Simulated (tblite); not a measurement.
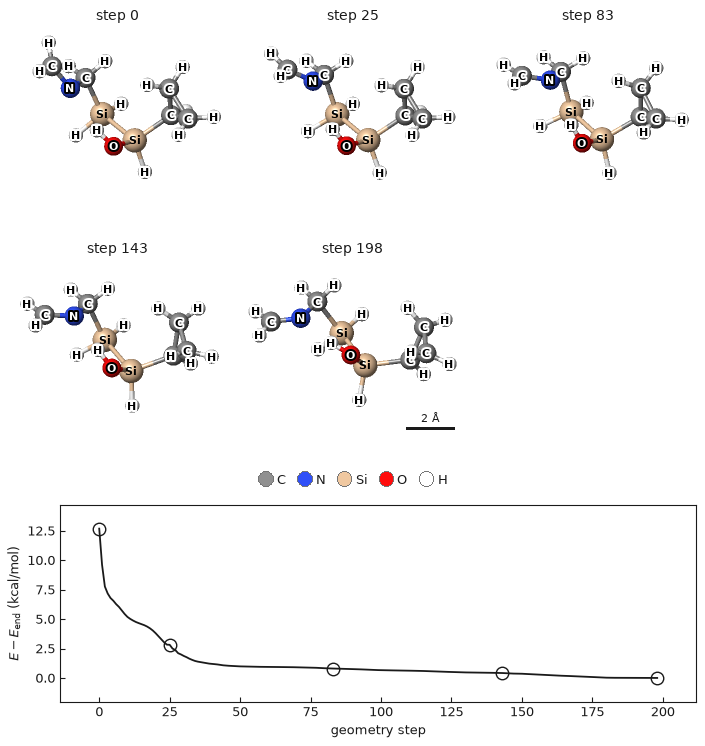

Frames of a relaxation of C5H13NOSi2, marked on the history of the run. A ball-and-stick model, seen from a free direction.

The calculation used tblite, GFN2-xTB geometry optimisation, gas phase. 

> What happens along the run?

The largest move after the best rigid fit is that of an H atom, 2.04 Å. Largest moves by element: H 2.04 Å, C 1.23 Å, O 1.09 Å, Si 0.67 Å, N 0.27 Å. Some distances before and after: C–N 1.305 → 1.256 Å, C–N 1.466 → 1.418 Å, C–Si 1.892 → 1.940 Å, O–Si 1.660 → 1.624 Å. Bond angles that change, for instance: C–N–C 112.3° → 121.4°, Si–Si–H 111.0° → 119.7°, C–Si–H 110.5° → 104.6°. Among other motions, torsion angles change about C–N by about 60°, O–Si by about 45°, Si–Si by about 40°. The energy falls by 12.7 kcal/mol in 198 geometry steps. From step 0 to 25: an H atom moves most (0.71 Å), energy −9.86 kcal/mol. From step 25 to 83: an H atom moves most (0.50 Å), energy −2.02 kcal/mol. From step 83 to 143: an H atom moves most (0.77 Å), energy −0.38 kcal/mol. From step 143 to 198: an H atom moves most (0.76 Å), energy −0.42 kcal/mol.

```tsv
step	E − E(0), kcal/mol
0	0.00
1	-3.07
2	-4.92
3	-5.51
4	-5.89
5	-6.12
6	-6.41
7	-6.65
8	-6.95
9	-7.24
10	-7.49
20	-8.88
30	-10.81
40	-11.48
50	-11.70
59	-11.74
69	-11.77
79	-11.84
89	-11.92
99	-12.01
109	-12.06
119	-12.11
129	-12.20
139	-12.24
149	-12.32
158	-12.42
168	-12.53
178	-12.64
188	-12.67
198	-12.68
```

Cost: the GFN2-xTB geometry optimisation behind this (22 atoms in its input) took 2.1 s on one thread of Arm Neoverse V1, with a peak memory of 0.18 GiB. The host was shared with other jobs.
